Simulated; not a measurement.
# In₂Se₃ quintuple layer, 2 layers: electron bands

In₂Se₃ quintuple layer, 2 layers, a = 4.000 Å in the plane. These bands were calculated with the PBE functional and spin–orbit coupling (a plane-wave cutoff of 420 eV and 12 × 12 × 1 k-points). Zero is the top of the valence band.

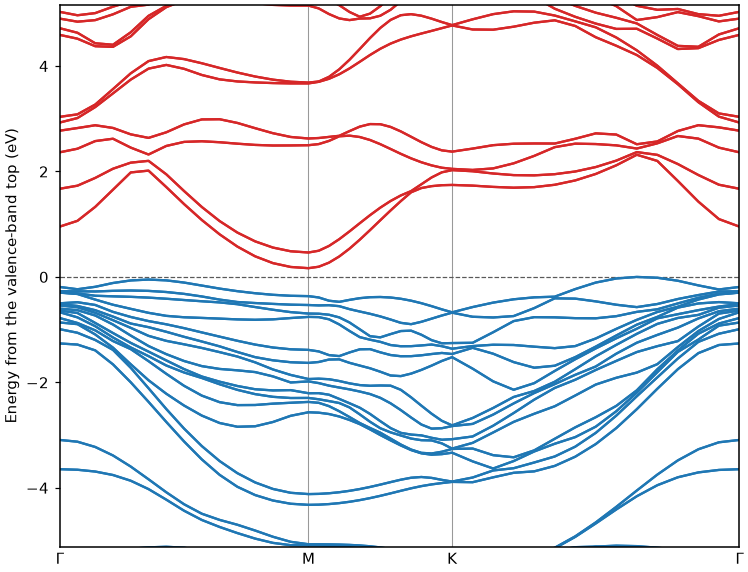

**Where on the path does the valence band peak?** Between Γ and K (about 36 % of the way from Γ).

**Where does the lowest empty state lie?** At M.

**Is the gap on this path direct, and how large is it?** Indirect, 0.17 eV; the smallest vertical gap is 0.53 eV.

Gaps from PBE tend to fall short of measured ones, often by a third or more.

Cost of the run (SCF and bands, PBE, spin-orbit, In2Se3, 10 atoms, k-mesh 12×12×1, cutoff 420 eV): 28 min of wall time on 4 threads of Arm Neoverse N1, shared host.
